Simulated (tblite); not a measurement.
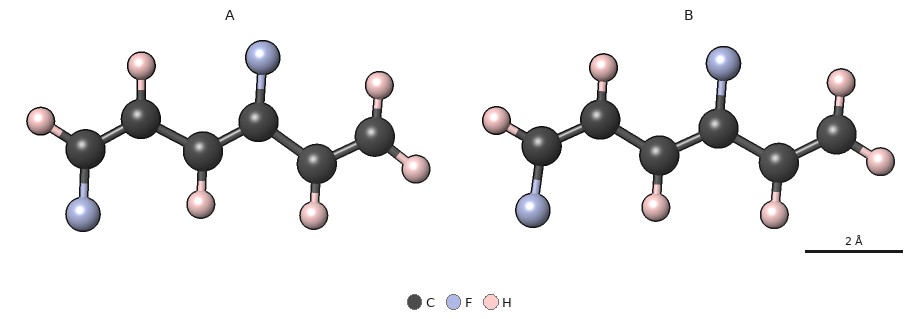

Two geometries of C6H6F2, drawn at one scale. One is the start of a relaxation, the other its converged end. The picture is a ball-and-stick view, seen face on.

Theory: GFN2-xTB geometry optimisation, gas phase (tblite 0.8.0). 

Which of the two is the end point?

Structure B is the relaxed one. The largest move after the best rigid fit is that of an F atom, 0.21 Å. By element the largest moves are F 0.21 Å, H 0.19 Å, C 0.14 Å. Among the contacts that change: C–C 1.489 → 1.442 Å, C–C 1.302 → 1.345 Å, C–H 1.102 → 1.079 Å, C–C 1.453 → 1.436 Å. Bond angles that change, for instance: C–C–C 116.3° → 125.7°, F–C–H 120.1° → 112.0°, C–C–H 122.5° → 114.8°. The energy falls by 0.392 eV in 40 geometry steps. The run took 0.34 s on 1 thread of Arm Neoverse N1 (shared host).
